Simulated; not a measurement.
# Calculations on CH₁₀OSi₂

Part 1: Relaxation

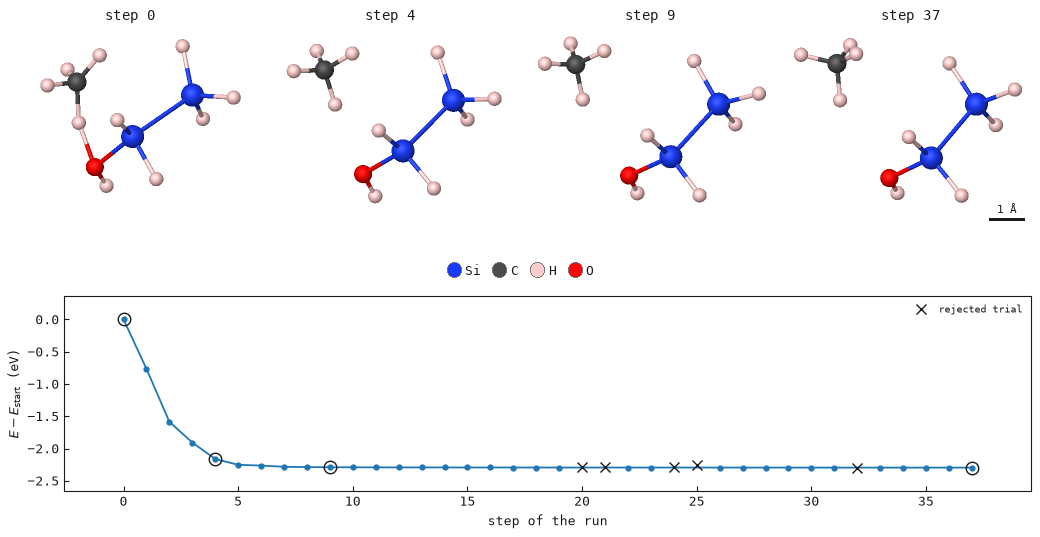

Frames of a relaxation of CH₁₀OSi₂ (started from a transition state, displaced along its imaginary mode), marked on the history of the run. Style: ball-and-stick. Shown from a free direction.

All numbers below come from RKS PBE0-D4/def2-TZVP.

Input file:
```yaml
crystal:
  periodic: [false, false, false]
  atoms:
    - {symbol: Si, position_ang: [-0.930801, -0.248124, -0.217312]}
    - {symbol: C, position_ang: [1.058357, -1.147771, 0.730884]}
    - {symbol: H, position_ang: [-0.915570, -1.608803, -0.934896]}
    - {symbol: H, position_ang: [-2.329736, 0.149846, -0.466222]}
    - {symbol: Si, position_ang: [0.218382, 1.457280, -1.321049]}
    - {symbol: H, position_ang: [0.081635, -0.692909, 1.349006]}
    - {symbol: O, position_ang: [-1.194284, -0.187145, 1.499089]}
    - {symbol: H, position_ang: [1.797054, -0.707078, 1.381219]}
    - {symbol: H, position_ang: [1.496966, -1.116473, -0.304836]}
    - {symbol: H, position_ang: [0.895049, -2.166025, 0.993927]}
    - {symbol: H, position_ang: [-0.005401, 2.673812, -0.486777]}
    - {symbol: H, position_ang: [1.693512, 1.264680, -1.464205]}
    - {symbol: H, position_ang: [-0.372004, 1.696551, -2.661552]}
    - {symbol: H, position_ang: [-1.493259, 0.632358, 1.902723]}
basis:
  gaussian: {orbitals: def2-TZVP}
hamiltonian: {xc: pbe0, dispersion: d4}
relax: {f_tol: 0.005, max_steps: 200}
```

Command:
```bash
dft run in.yaml --threads 8 --pin off --events-out ev --progress --plain --max-ram 19148MiB
```

Q: Describe the path.

A: The largest move after the best rigid fit is that of H10, 1.31 Å. By element the largest moves are H 1.31 Å, Si 0.84 Å, C 0.80 Å, O 0.56 Å. Some distances before and after: Si1–C2 2.380 → 4.010 Å, Si1–H6 1.917 → 3.332 Å, H6–O7 1.381 → 2.701 Å, C2–H6 1.242 → 1.090 Å. Bond angles that change, for instance: H6–C2–H9 139.0° → 109.5°, H4–Si1–O7 90.8° → 111.0°, H6–C2–H8 95.1° → 109.7°. Over 32 accepted moves (37 points after the start) the energy falls by 2.296 eV. Largest force component: 1.9 eV/Å at the start, 0.0014 eV/Å at the end. The line search rejected the trial steps at points 20, 21, 24, 25, 32 of the run, counted from 0. The forces were under the threshold at step 22 (counted from 0), but the run went on from there. The run took 60 s on 8 threads of Arm Neoverse V1, on a shared host. From step 0 to 4: H atoms move most (0.63 Å), energy −2.162 eV. From step 4 to 9: H6 moves most (0.40 Å), energy −0.128 eV. From step 9 to 37: H8 moves most (0.58 Å), energy −0.006 eV.

| step | E − E(0), eV | largest force component, eV/Å | note |
| --- | --- | --- | --- |
| 0 | 0.0000 | 1.9175 |  |
| 1 | -0.7653 | 2.6848 |  |
| 2 | -1.5868 | 1.8653 |  |
| 3 | -1.9073 | 2.0575 |  |
| 4 | -2.1623 | 0.8830 |  |
| 5 | -2.2525 | 0.3288 |  |
| 6 | -2.2643 | 0.4428 |  |
| 7 | -2.2828 | 0.2289 |  |
| 8 | -2.2878 | 0.1009 |  |
| 9 | -2.2903 | 0.1060 |  |
| 10 | -2.2910 | 0.0916 |  |
| 11 | -2.2923 | 0.0309 |  |
| 13 | -2.2932 | 0.0479 |  |
| 14 | -2.2936 | 0.0580 |  |
| 16 | -2.2938 | 0.0939 |  |
| 17 | -2.2942 | 0.0657 |  |
| 19 | -2.2947 | 0.0208 |  |
| 20 | -2.2924 | 0.2561 | rejected |
| 21 | -2.2885 | 0.3470 | rejected |
| 23 | -2.2950 | 0.0117 |  |
| 24 | -2.2913 | 0.2767 | rejected |
| 26 | -2.2952 | 0.0092 |  |
| 27 | -2.2954 | 0.0378 |  |
| 28 | -2.2955 | 0.0391 |  |
| 30 | -2.2958 | 0.0401 |  |
| 31 | -2.2958 | 0.0389 |  |
| 33 | -2.2960 | 0.0049 |  |
| 34 | -2.2960 | 0.0020 |  |
| 36 | -2.2961 | 0.0059 |  |
| 37 | -2.2961 | 0.0014 |  |

Part 2: Relaxation

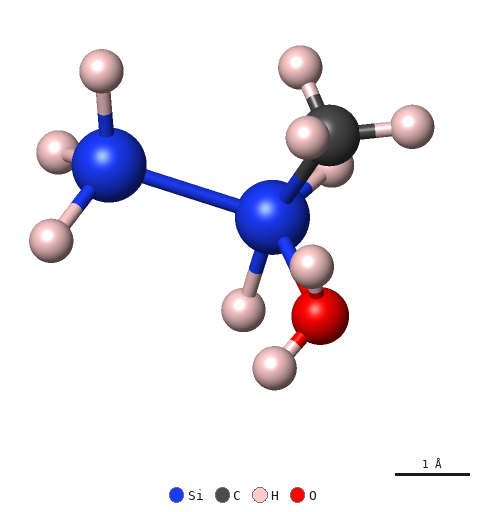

This is the input geometry for a relaxation of CH₁₀OSi₂ (started from a transition state, displaced along its imaginary mode). The picture is a ball-and-stick view, seen at a tilt.

All numbers below come from RKS PBE0-D4/def2-TZVP.

The input:
```yaml
crystal:
  periodic: [false, false, false]
  atoms:
    - {symbol: Si, position_ang: [-0.778932, -0.441914, -0.311946]}
    - {symbol: C, position_ang: [0.960125, -1.146017, 0.571881]}
    - {symbol: H, position_ang: [-0.930461, -1.642422, -1.103942]}
    - {symbol: H, position_ang: [-2.233476, 0.133722, -0.427725]}
    - {symbol: Si, position_ang: [0.244876, 1.426758, -1.302545]}
    - {symbol: H, position_ang: [-0.211438, -0.267891, 1.654732]}
    - {symbol: O, position_ang: [-1.082816, -0.279891, 1.648741]}
    - {symbol: H, position_ang: [1.642760, -0.609516, 1.289788]}
    - {symbol: H, position_ang: [1.514400, -1.168989, -0.332787]}
    - {symbol: H, position_ang: [0.906834, -2.212853, 0.933936]}
    - {symbol: H, position_ang: [0.007255, 2.662849, -0.489877]}
    - {symbol: H, position_ang: [1.714344, 1.279176, -1.457351]}
    - {symbol: H, position_ang: [-0.350635, 1.688506, -2.649097]}
    - {symbol: H, position_ang: [-1.402933, 0.578683, 1.976193]}
basis:
  gaussian: {orbitals: def2-TZVP}
hamiltonian: {xc: pbe0, dispersion: d4}
relax: {f_tol: 0.005, max_steps: 200}
```

Run as
```bash
dft run in.yaml --threads 8 --pin off --events-out ev --progress --plain --max-ram 19148MiB
```

Where does the relaxation end?

The atom that moves furthest after the best rigid fit is H6 (1.85 Å). By element the largest moves are H 1.85 Å, O 1.36 Å, Si 0.72 Å, C 0.49 Å. Some distances before and after: Si1–O7 1.991 → 3.518 Å, Si1–H6 2.054 → 3.472 Å, Si1–C2 2.074 → 1.871 Å, H6–O7 0.871 → 0.961 Å. Bonds break, among them: Si1–O7 (1.99 → 3.52 Å). Bond angles that change, for instance: C2–Si1–H4 159.0° → 111.2°, Si1–C2–H8 128.2° → 109.6°, C2–Si1–H3 92.3° → 110.8°. Over 43 accepted moves (51 points after the start) the energy falls by 52.6 kcal/mol. The largest force component goes from 7.5 to 0.0036 eV/Å. The line search rejected the trial steps at points 9, 13, 17, 22, 26, 32, 34, 38 of the run, counted from 0. Cost: 85 s on 8 threads of Arm Neoverse V1, with other jobs on the host.

The structure at the end:

```xyz
14

Si   -0.3666   -0.8133   -0.7700
C     0.8690   -1.5986    0.3944
H    -0.4287   -1.5619   -2.0593
H    -1.7418   -0.8352   -0.1924
Si    0.1712    1.4025   -1.3100
H    -0.5126    1.5568    1.7633
O    -0.6502    0.8021    2.3427
H     0.8671   -1.0630    1.3455
H     1.8752   -1.5693   -0.0294
H     0.6082   -2.6429    0.5806
H     0.0824    2.3082   -0.1254
H     1.5614    1.5039   -1.8332
H    -0.7590    1.9405   -2.3401
H    -1.5756    0.5703    2.2334
```

The end point in the same view:

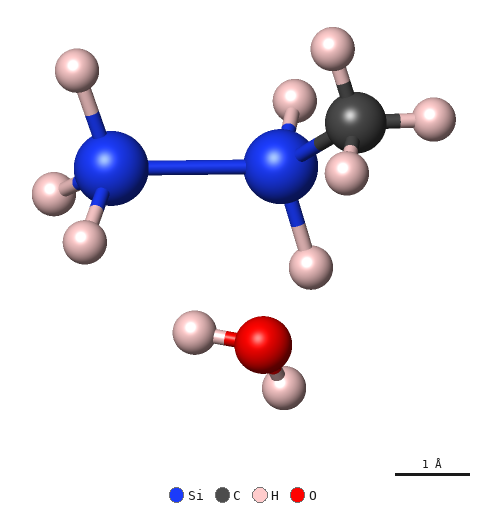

Part 3: Reaction

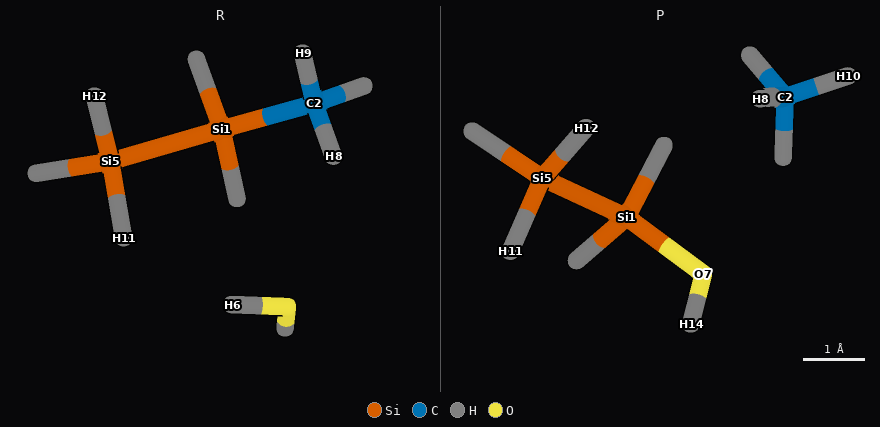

Reactant (R) and product (P) of one elementary step of CH10OSi2. The picture is a stick view, seen at a tilt.

Stationary points at PBE0-D4/def2-TZVP, single-point energies with CAM-B3LYP-D4, PBE0-D4, r2SCAN0-D4, CCSD(T)/CBS (def2-TZVPP where no basis is named). The energies are electronic, without zero-point or thermal terms, and both ends are the minima reached downhill from the saddle, with any fragments still in contact. CCSD(T)/CBS stands for a frozen-core estimate: MP2 correlation extrapolated from def2-TZVPP and def2-QZVPP, CCSD(T) minus MP2 from the smaller set.

Q: Predict the saddle point between them and the barrier.

A: Counted by bonded pieces, R holds CH₈Si₂ + H₂O and P holds CH₄ + Si₂H₆O. From R over the saddle to P, bonds form: O–Si (3.52 → 1.86 → 1.66 Å), C–H (3.71 → 1.52 → 1.09 Å). Bonds break: C–Si (1.87 → 2.23 → 4.01 Å), H–O (0.96 → 1.10 → 2.70 Å). The saddle has one imaginary mode, 1095i cm⁻¹. With CAM-B3LYP-D4 the barrier is 50.7 kcal/mol from R and 70.8 kcal/mol from P, and P lies 20.1 kcal/mol below R.

```tsv
level	barrier from R (kcal/mol)	barrier from P (kcal/mol)	P less R (kcal/mol)
CAM-B3LYP-D4	50.7	70.8	−20.1
PBE0-D4	47.3	64.1	−16.9
r2SCAN0-D4	48.5	67.1	−18.6
CCSD(T)/CBS	51.0	69.6	−18.6
```

Against CCSD(T)/CBS, CAM-B3LYP-D4 comes closest on the barrier from R (−0.3 kcal/mol) and PBE0-D4 misses most (−3.8 kcal/mol).

The saddle point in the same view, with dashed sticks for the bonds that form or break:

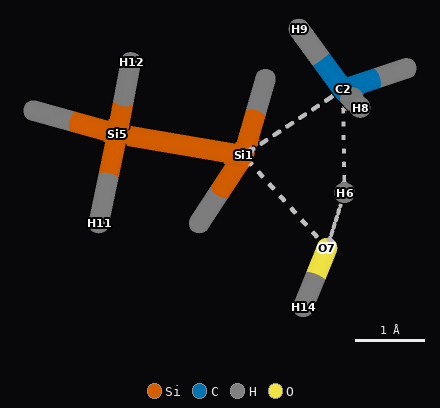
